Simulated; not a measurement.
# Be2SO3: one candidate of a structure search, part 2 of 3

Aim: relax a trial structure of Be2SO3 and see where it ends.

DFT PBE, scalar-relativistic, plane waves, PAW. The steps go on from the part before.

### Step 4. A loose first relaxation

Input file input.yaml:

```yaml
crystal:
  lattice:
    - [2.97244225, 0.0, 0.0]
    - [-1.48622112, 2.5742105, 0.0]
    - [0.0, 0.0, 7.58767767]
  atoms:
    - { symbol: Be, position: [0.33333333, 0.66666667, 0.1647] }
    - { symbol: Be, position: [0.66666667, 0.33333333, 0.8353] }
    - { symbol: S, position: [0.0, 0.0, 0.5] }
    - { symbol: O, position: [0.33333333, 0.66666667, 0.66500002], spin: 1.0 }
    - { symbol: O, position: [0.66666667, 0.33333333, 0.33499998], spin: 1.0 }
    - { symbol: O, position: [0.0, 0.0, 0.0], spin: 1.0 }
basis:
  ecutwfc: 420
kpoints:
  mp_grid: { grid: [6, 6, 2] }
hamiltonian:
  xc: pbe
scf:
  occupations: { method: gaussian, width: 0.1 }
  lower_state_search: "off"
output:
  forces: true
  stress: true
  eigenvalues: true
  populations: true
magnetization:
  spin_polarized: true
relax:
  adjacent_minimum: "off"
  f_tol: 0.04
  max_steps: 70
  cell: { stress_tol: 0.4 }
```

Started as:

```console
dft run input.yaml --threads 1 --pin off --max-ram 2560MiB --backend cpu --events-out ev --progress --plain --runs-dir out
```

The program printed:

```text
Warning: RAYON_NUM_THREADS=1 ignored (pool sized by the plan → 1); use --threads N
Engine: dft, x86_64-unknown-linux-gnu
Pseudopotentials: kind: paw
Pseudopotential: Be, paw, valence charge 2, recommended cutoff 420 eV (normal), Be.paw
Pseudopotential: S, paw, valence charge 6, recommended cutoff 420 eV (normal), S.paw
Pseudopotential: O, paw, valence charge 6, recommended cutoff 420 eV (normal), O.paw
Functional definition: PBE
  parameter kappa = 0.804
  parameter beta = 0.06672455060314922
  exchange = pbe_x(kappa = kappa, mu = beta*pi^2/3)
  correlation = pbe_c(beta = beta)
Crystal: 6 atoms, lattice volume = 58.059 Å³
Basis set: ecut = 420 eV, 1093 PW (Γ), exchange–correlation on 40×40×108 points (8 copies of the dense FFT grid, shifted against one another)
Bands: 22, of which v1, the nominal top of the filled ones, is band 14 counted from 1 (13 counted from 0)
Symmetry: 12 space group operations
Space group: P-3m1 (ITA 164), of the structure as read, at distance tolerance 3.9e-5 Å
Magnetic group: BNS 164.85 (UNI 1315), of the structure as read, at distance tolerance 3.9e-5 Å
k-points: 14 of 72
Non-local potential: Be, projectors of the file, l = 0: 2, l = 1: 2, l = 2: 1
Non-local potential: S, projectors of the file, l = 0: 2, l = 1: 2, l = 2: 2
Non-local potential: O, projectors of the file, l = 0: 2, l = 1: 2, l = 2: 1
PAW form: soft (Blöchl's): semilocal exchange-correlation on the pseudo side does not see the compensation charge
PAW one-centre angular grid: Be, 110 points (default); XC on 64 Gauss nodes
PAW one-centre angular grid: S, 110 points (default); XC on 64 Gauss nodes
PAW one-centre angular grid: O, 110 points (default); XC on 64 Gauss nodes
Initial density: superposition of atomic densities (chi_scale 0.1, normalization cell, long waves kept (reshape's long-wave potential 0.34 eV rms))
Starting moments: Σ|m| = 3 μB on 3 of 6 sites
Initial wavefunctions: pseudopotential atomic-orbital guess
Functional: x = pbe(κ = 0.804, μ = 0.2195149727645171), c = pbe(β = 0.06672455060314922)
SCF iter   1: F=—  HF=-2784.489708 eV  |F-HF|=—  |Δ(HF+E_count)|=         —  Δρ=8.74e-2 (↑2.85e-2 ↓8.74e-2)  dr2=6.22e0  dr2_m=1.46e0  M=0.693 μB ∫|m|=0.872 μB  β_m=0.30  ethr=3.10e-3  ⟨swp⟩=7.0  Hψ=3103  notcnv=0
preconditioner: auto → none  [metal: Δε(μ)=0.062 eV  Ē_g=13.603 eV  σ=0.100 eV  W_gap=0.32  n_scr=4 (ndim 8)  ℏωp=25.8 eV  f_vac=0.000  D(μ)=2.62/eV (n_scr^D=24)  sad-step TF]
SCF iter   2: F=—  HF=-2784.030187 eV  |F-HF|=—  |Δ(HF+E_count)|=   4.60e-1  Δρ=5.05e-2 (↑3.10e-2 ↓5.05e-2)  dr2=1.90e0  dr2_m=7.73e-1  M=0.774 μB ∫|m|=0.868 μB  β_m=0.30  ethr=3.10e-3  ⟨swp⟩=2.3  Hψ=1234  notcnv=0  defer=74
SCF iter   3: F=—  HF=-2783.943273 eV  |F-HF|=—  |Δ(HF+E_count)|=   8.69e-2  Δρ=3.40e-2 (↑3.40e-2 ↓2.57e-2)  dr2=2.60e-1  dr2_m=4.01e-1  M=0.903 μB ∫|m|=1.000 μB  β_m=0.30  ethr=3.10e-3  ⟨swp⟩=2.8  Hψ=1157  notcnv=0  defer=71
SCF iter   4: F=—  HF=-2784.004723 eV  |F-HF|=—  |Δ(HF+E_count)|=   6.15e-2  Δρ=2.36e-2 (↑2.36e-2 ↓2.12e-2)  dr2=6.74e-2  dr2_m=2.45e-1  M=0.875 μB ∫|m|=0.942 μB  β_m=0.30  ethr=9.28e-4  ⟨swp⟩=2.2  Hψ=965  notcnv=0  defer=73
SCF iter   5: F=—  HF=-2784.058283 eV  |F-HF|=—  |Δ(HF+E_count)|=   5.36e-2  Δρ=1.65e-2 (↑1.65e-2 ↓1.63e-2)  dr2=3.96e-3  dr2_m=1.43e-1  M=0.887 μB ∫|m|=0.936 μB  β_m=0.30  ethr=2.41e-4  ⟨swp⟩=2.5  Hψ=943  notcnv=0  defer=73
SCF iter   6: F=—  HF=-2784.090688 eV  |F-HF|=—  |Δ(HF+E_count)|=   3.24e-2  Δρ=1.27e-2 (↑1.27e-2 ↓1.26e-2)  dr2=5.71e-4  dr2_m=8.49e-2  M=0.899 μB ∫|m|=0.934 μB  β_m=0.30  ethr=1.41e-5  ⟨swp⟩=2.3  Hψ=954  notcnv=0  defer=74
SCF iter   7: F=—  HF=-2784.110342 eV  |F-HF|=—  |Δ(HF+E_count)|=   1.97e-2  Δρ=9.82e-3 (↑9.82e-3 ↓9.81e-3)  dr2=1.68e-4  dr2_m=5.13e-2  M=0.909 μB ∫|m|=0.934 μB  β_m=0.30  ethr=2.04e-6  ⟨swp⟩=2.0  Hψ=978  notcnv=0  defer=74
Mixer restart at iter 7: flushing history
spin-set hold released at iteration 7 (site moments contracting): the magnetisation degrees of freedom join the quasi-Newton model from the next iteration; the mixer history was flushed
SCF iter   8: F=—  HF=-2784.122322 eV  |F-HF|=—  |Δ(HF+E_count)|=   1.20e-2  Δρ=7.76e-3 (↑7.62e-3 ↓7.76e-3)  dr2=8.26e-5  dr2_m=3.15e-2  M=0.917 μB ∫|m|=0.935 μB  β_m=0.62  ethr=6.01e-7  ⟨swp⟩=2.0  Hψ=978  notcnv=0  defer=74
SCF iter   9: F=—  HF=-2784.147733 eV  |F-HF|=—  |Δ(HF+E_count)|=   2.54e-2  Δρ=2.77e-3 (↑2.77e-3 ↓1.43e-3)  dr2=2.76e-2  dr2_m=7.10e-4  M=0.971 μB ∫|m|=0.973 μB  β_m=0.43  ethr=2.95e-7  ⟨swp⟩=3.3  Hψ=1457  notcnv=0  defer=74
SCF iter  10: F=—  HF=-2784.143012 eV  |F-HF|=—  |Δ(HF+E_count)|=   4.72e-3  Δρ=7.58e-4 (↑7.58e-4 ↓7.10e-4)  dr2=1.31e-5  dr2_m=2.83e-4  M=0.959 μB ∫|m|=0.961 μB  β_m=0.72  ethr=2.95e-7  ⟨swp⟩=2.6  Hψ=1296  notcnv=0  defer=80
SCF iter  11: F=—  HF=-2784.143515 eV  |F-HF|=—  |Δ(HF+E_count)|=   5.03e-4  Δρ=4.27e-4 (↑4.27e-4 ↓3.72e-4)  dr2=1.35e-5  dr2_m=8.08e-5  M=0.972 μB ∫|m|=0.974 μB  β_m=0.86  ethr=4.69e-8  ⟨swp⟩=2.1  Hψ=1016  notcnv=0  defer=80
SCF iter  12: F=—  HF=-2784.143698 eV  |F-HF|=—  |Δ(HF+E_count)|=   1.83e-4  Δρ=3.43e-4 (↑3.43e-4 ↓2.54e-4)  dr2=1.57e-4  dr2_m=9.97e-6  M=0.985 μB ∫|m|=0.987 μB  β_m=0.86  ethr=4.69e-8  ⟨swp⟩=2.6  Hψ=1067  notcnv=0  defer=80
SCF iter  13: F=—  HF=-2784.143673 eV  |F-HF|=—  |Δ(HF+E_count)|=   2.44e-5  Δρ=1.38e-4 (↑9.73e-5 ↓1.38e-4)  dr2=1.23e-5  dr2_m=4.73e-6  M=0.988 μB ∫|m|=0.989 μB  β_m=0.93  ethr=4.69e-8  ⟨swp⟩=2.0  Hψ=937  notcnv=0  defer=80
SCF iter  14: F=—  HF=-2784.143690 eV  |F-HF|=—  |Δ(HF+E_count)|=   1.68e-5  Δρ=1.50e-4 (↑1.50e-4 ↓1.48e-4)  dr2=5.07e-5  dr2_m=3.08e-7  M=0.990 μB ∫|m|=0.992 μB  β_m=0.61  ethr=4.41e-8  ⟨swp⟩=2.0  Hψ=933  notcnv=0  defer=80  recentre
SCF iter  15: F=—  HF=-2784.143679 eV  |F-HF|=—  |Δ(HF+E_count)|=   1.06e-5  Δρ=1.36e-5 (↑1.36e-5 ↓1.25e-5)  dr2=6.78e-8  dr2_m=7.48e-8  M=0.991 μB ∫|m|=0.993 μB  β_m=0.69  ethr=4.41e-8  ⟨swp⟩=2.0  Hψ=874  notcnv=0  defer=80
iter 16 did not close the SCF: its close was put off for a magnetic moment that had not settled (scf_convergence_deferred on its scf_iter line)
SCF iter  16: F=-2784.143679 eV  HF=-2784.143679 eV  |F-HF|=1.23e-8  |Δ(HF+E_count)|=   1.36e-7  Δρ=3.93e-6 (↑3.54e-6 ↓3.93e-6)  dr2=7.04e-10  dr2_m=7.27e-9  M=0.992 μB ∫|m|=0.993 μB  β_m=0.81  ethr=2.42e-10  ⟨swp⟩=7.2  Hψ=2968  notcnv=0
SCF iter  17: F=-2784.143679 eV  HF=-2784.143679 eV  |F-HF|=1.83e-10  |Δ(HF+E_count)|=   1.77e-8  Δρ=8.49e-7 (↑8.49e-7 ↓6.10e-7)  dr2=2.99e-10  dr2_m=2.26e-10  M=0.992 μB ∫|m|=0.993 μB  ethr=2.51e-12  ⟨swp⟩=1.0  Hψ=1942  notcnv=0
SCF 1 converged in 17 iterations: F = -2784.143679 eV  dr2 = 2.99e-10
relax step   1: F+E_penalty+E_count = -2784.14367947 eV  Δ(F+E_penalty+E_count) = +0.000e0 eV  max|allowed force component| = 3.418e0 eV/Å  Δτ_max = 0.0000 Å  P = -7.486 GPa  Ω = 58.059 Å³  (17 SCF iters, dr2 threshold 1.00e-7 eV, accepted)
[... from here on, the SCF cycles and remarks between the steps are left out ...]
relax step   2: F+E_penalty+E_count = -2785.52388766 eV  Δ(F+E_penalty+E_count) = -1.380e0 eV  max|allowed force component| = 3.207e0 eV/Å  Δτ_max = 0.1774 Å  P = -7.046 GPa  Ω = 54.551 Å³  energy of the carried Pulay correction = +1.357e-2 eV  (12 SCF iters, dr2 threshold 6.00e-7 eV, accepted)
relax step   3: F+E_penalty+E_count = -2787.06957128 eV  Δ(F+E_penalty+E_count) = -1.546e0 eV  max|allowed force component| = 2.748e0 eV/Å  Δτ_max = 0.1947 Å  P = -9.522 GPa  Ω = 51.378 Å³  energy of the carried Pulay correction = +2.659e-2 eV  (17 SCF iters, dr2 threshold 6.00e-7 eV, accepted)
relax step   4: F+E_penalty+E_count = -2788.29571331 eV  Δ(F+E_penalty+E_count) = -1.226e0 eV  max|allowed force component| = 7.025e-1 eV/Å  Δτ_max = 0.1910 Å  P = -4.470 GPa  Ω = 48.168 Å³  energy of the carried Pulay correction = +4.056e-2 eV  (13 SCF iters, dr2 threshold 6.00e-7 eV, accepted)
relax step   5: F+E_penalty+E_count = -2788.64813885 eV  Δ(F+E_penalty+E_count) = -3.524e-1 eV  max|allowed force component| = 2.146e-1 eV/Å  Δτ_max = 0.0354 Å  P = +0.441 GPa  Ω = 46.520 Å³  energy of the carried Pulay correction = +4.807e-2 eV  (13 SCF iters, dr2 threshold 6.00e-7 eV, accepted)
relax step   6: F+E_penalty+E_count = -2788.65235932 eV  Δ(F+E_penalty+E_count) = -4.220e-3 eV  max|allowed force component| = 3.946e-2 eV/Å  Δτ_max = 0.0167 Å  P = -1.072 GPa  Ω = 46.796 Å³  energy of the carried Pulay correction = +4.679e-2 eV  (10 SCF iters, dr2 threshold 6.00e-7 eV, accepted)
relax step   7: F+E_penalty+E_count = -2788.65465642 eV  Δ(F+E_penalty+E_count) = -2.297e-3 eV  max|allowed force component| = 2.912e-2 eV/Å  Δτ_max = 0.0036 Å  P = -0.295 GPa  Ω = 46.565 Å³  energy of the carried Pulay correction = +4.786e-2 eV  (9 SCF iters, dr2 threshold 6.00e-7 eV, accepted)
relax step   8: F+E_penalty+E_count = -2788.64029517 eV  Δ(F+E_penalty+E_count) = +1.436e-2 eV  max|allowed force component| = 2.919e-2 eV/Å  Δτ_max = 0.0000 Å  P = -0.875 GPa  Ω = 46.565 Å³  stress off target by 9.45e-1 GPa  SCF on the basis re-selected at this cell (its energy is not comparable with the rows above)  (7 SCF iters)
relax step   9: F+E_penalty+E_count = -2788.64271833 eV  Δ(F+E_penalty+E_count) = -2.423e-3 eV  max|allowed force component| = 7.858e-3 eV/Å  Δτ_max = 0.0051 Å  P = +0.079 GPa  Ω = 46.279 Å³  energy of the carried Pulay correction = +1.457e-3 eV  (10 SCF iters, dr2 threshold 6.00e-7 eV, accepted)
relax step  10: F+E_penalty+E_count = -2788.64160314 eV  Δ(F+E_penalty+E_count) = +1.115e-3 eV  max|allowed force component| = 7.868e-3 eV/Å  Δτ_max = 0.0000 Å  P = +0.032 GPa  Ω = 46.279 Å³  stress off target by 4.70e-2 GPa  SCF on the basis re-selected at this cell (its energy is not comparable with the rows above)  (5 SCF iters)
basis re-selected at this cell: Δ(F+E_penalty+E_count) = +1.115e-3 eV, ΔP = -0.047 GPa vs the last step (what re-selecting the basis moved, of the pressure what is left beyond the Pulay correction that the steps carried, after the strain that the cell walked since its last selection, with what the two solves' SCF thresholds leave and, on support functions, any second-order correction that the steps lacked; it is no measure of the basis error at this ecutwfc). This SCF's stress stands 4.70e-2 GPa from its target on what of the cell is left free (relax.cell.stress_tol is 4.00e-1 GPa) and its largest allowed force component is 7.87e-3 eV/Å (relax.f_tol is 4.00e-2 eV/Å): within both
SCF converged after 5 iterations
Magnetization: 0.0000 μB (14.0000 up, 14.0000 down)
Absolute magnetization: 0.0000 μB (∫|ρ↑−ρ↓|, with the PAW one-centre terms)
Spin contamination: 0.0000 ħ² per cell (⟨S²⟩ above its minimum at these occupations)
Per-site moments (μB) at R_I (Å): [(-2.7960807426679188e-8, 0.7311133046468575), (-2.7960807421250577e-8, 0.7311133046468576), (8.833592005848428e-8, 0.9854783452039442), (3.319881305098798e-7, 0.7311133046468576), (3.319881305426082e-7, 0.7311133046468575), (2.665248222624562e-7, 0.7731405864142605)]
Free energy (F): -2788.641603 eV
Harris-Foulkes:  -2788.641603 eV  (|F-HF|=2.61e-10)
Internal energy: -2788.633009 eV  (E = F + TS)
E sigma→0 (E₀):  -2788.637306 eV
Entropy (-TS):   -0.008594 eV (-1.432 meV/atom)
Fermi energy:    8.896205 eV
--- Per-component energies (eV) ---
  E_band       = 49.095604
  E_kinetic    = 671.784849
  E_local      = -948.776404  (includes V_loc(G=0)·N_el)
  E_nonlocal   = 182.645107
  E_hartree    = 334.134364
  E_xc         = -356.946101
  E_vxc        = -410.588812  (∫ρ·V_xc dr)
  E_paw        = -1192.720815  (= ΣΔE_a)
  E_vpaw       = -114.244898  (= ΣTr[D̂ρ^β])
  E_aug_tail   = 0.007321  (compensation charges beyond the density's cutoff)
  E_ewald      = -1478.761330
  E_smearing   = -0.008594  (= −TS)
  E_closure    = 0.000000  (closes the sum)
  Σ components = -2788.641603   (vs F -2788.641603, Δ=0.00e0)
--- Forces (eV/Å), atoms counted from 1 ---
  atom   1  Be     0.00000000     0.00000000    -0.00786774
  atom   2  Be    -0.00000000    -0.00000000     0.00786774
  atom   3  S     -0.00000000     0.00000000     0.00000000
  atom   4  O     -0.00000000    -0.00000000    -0.00295810
  atom   5  O      0.00000000     0.00000000     0.00295810
  atom   6  O      0.00000000    -0.00000000     0.00000000
  max |Σ_I F_I| component: 9.25e-18 eV/Å
--- Stress (GPa, compression-positive) ---
        0.046990       0.000000       0.000000
        0.000000       0.046990      -0.000000
        0.000000      -0.000000       0.001002
  P = ⅓ Tr σ = 0.0317 GPa (0.317 kbar)
--- Band table (eV; the first three rows and the last of 28) ---
  k-point 0 ↑: bands = ["-11.2122", "-9.9811", "-9.4880", "-6.1468", "1.7595", "5.8514", "6.7472", "8.0312", "8.0312", "8.1624", "8.1624", "8.3880", "8.3880", "10.9181", "12.4192", "12.4192", "16.9505", "17.7383", "20.1350", "21.2711", "21.4763", "21.4763"]
  k-point 1 ↑: bands = ["-10.9256", "-10.7086", "-8.8451", "-6.4407", "2.8615", "3.6441", "8.0494", "8.0494", "8.1374", "8.1374", "8.3965", "8.3965", "8.6754", "10.0977", "12.4165", "12.4165", "16.9817", "17.9214", "19.7147", "21.5034", "21.5034", "21.6388"]
  k-point 2 ↑: bands = ["-10.7770", "-9.6321", "-9.0740", "-5.7179", "2.2139", "5.1353", "5.9694", "6.3874", "7.2296", "7.4692", "7.7820", "7.8438", "8.4031", "9.7956", "10.7694", "11.6817", "18.3422", "18.5831", "19.8646", "21.1165", "21.4767", "22.5467"]
  k-point 13 ↓: bands = ["-8.1206", "-8.1206", "-8.0319", "-2.6848", "2.2261", "2.2261", "3.5250", "3.5748", "4.0351", "4.0351", "4.7799", "4.7799", "7.9351", "8.1323", "8.1323", "9.7076", "19.5093", "19.5093", "21.3730", "22.0975", "22.0975", "22.8928"]
--- Relaxed structure (8 steps of the walk, 8 accepted, 2 SCFs on fresh bases) ---
  F+E_penalty+E_count = -2788.64160314 eV   max|allowed force component| = 7.868e-3 eV/Å   (the final SCF, on the basis selected at the relaxed cell)
  cell:  # Å, volume = 46.2786 Å³
    - [2.6380322211248886, -2.561981791268768e-9, -5.527755844470547e-18]
    - [-1.3190161083437029, 2.284602920777032, 1.10555116703444e-17]
    - [-1.4110561614434652e-17, 2.444020963953191e-17, 7.678737798460582]
  atoms:
    - { symbol: Be, position: [0.3333333333333333, 0.6666666666666666, 0.14225405519142187] }
    - { symbol: Be, position: [0.6666666666666666, 0.3333333333333333, 0.8577459448085781] }
    - { symbol: S, position: [1.7692266177096028e-35, 7.703719777548943e-34, 0.5] }
    - { symbol: O, position: [0.3333333333333333, 0.6666666666666666, 0.7396993733928573] }
    - { symbol: O, position: [0.6666666666666666, 0.3333333333333333, 0.26030062660714265] }
    - { symbol: O, position: [1.282819800896514e-34, 7.793368211599465e-35, -1.1591269220898192e-68] }
--- Löwdin populations: 6 sites ---
  site symbol       q [e]    m [muB]
     0     Be      0.4492    -0.0000
     1     Be      0.4492    -0.0000
     2      S      5.3708     0.0000
     3      O      6.9674     0.0000
     4      O      6.9674     0.0000
     5      O      7.2203     0.0000
  spilling = 0.020566 (of n_electrons = 28.000000)
```

Wall time 73 s (1 thread of Intel Xeon at 2.50GHz (Skylake/Cascade Lake), shared host); peak memory 0.35 GiB.

Relaxation path:

| step | E - E(step 1) (eV/cell) | largest force component (eV/Å) | pressure (GPa) | volume (Å³) |
| --- | --- | --- | --- | --- |
| 1 | 0.0000 | 3.4177 | -7.49 | 58.06 |
| 2 | -1.3802 | 3.2073 | -7.05 | 54.55 |
| 3 | -2.9259 | 2.7480 | -9.52 | 51.38 |
| 4 | -4.1520 | 0.7025 | -4.47 | 48.17 |
| 5 | -4.5045 | 0.2146 | 0.44 | 46.52 |
| 6 | -4.5087 | 0.0395 | -1.07 | 46.80 |
| 7 | -4.5110 | 0.0291 | -0.30 | 46.57 |
| 8 | -4.4966 | 0.0292 | -0.88 | 46.57 |
| 9 | -4.4990 | 0.0079 | 0.08 | 46.28 |
| 10 | -4.4979 | 0.0079 | 0.03 | 46.28 |

Step 1 is the start. Steps 8, 10 each repeat the geometry before them on a plane-wave basis chosen anew, so the energy can jump there without any move.

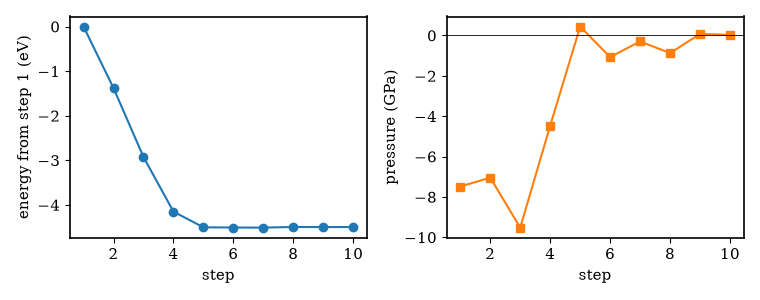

Energy and pressure along the relaxation.

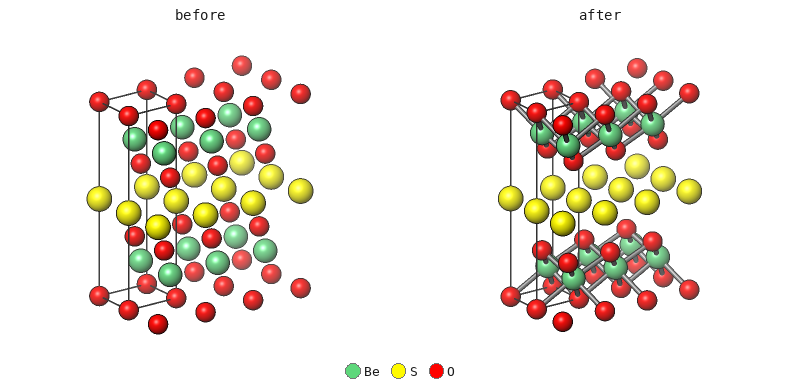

The structure before (left) and after (right) the relaxation, drawn at the same scale.

|  | before | after | change |
| --- | --- | --- | --- |
| a (Å) | 2.972 | 2.638 | -11.3 % |
| b (Å) | 2.972 | 2.638 | -11.3 % |
| c (Å) | 7.588 | 7.679 | +1.2 % |
| volume (Å³/atom) | 9.68 | 7.71 | -20.3 % |
| shortest distance (Å) | 2.123 | 1.772 | -16.5 % |
| space group (0.01 Å) | P-3m1 | P-3m1 | same |

Forces and stress were held to the start's 12 operations: a distortion of lower symmetry was not tested.

Site by site:

```csv
atom,Löwdin electrons
Be1,0.45
Be2,0.45
S3,5.37
O4,6.97
O5,6.97
O6,7.22
```

The Löwdin counts miss 0.58 of the 28 electrons, which the atomic orbitals do not span, so they are no charges.

[end of part 2 of 3]
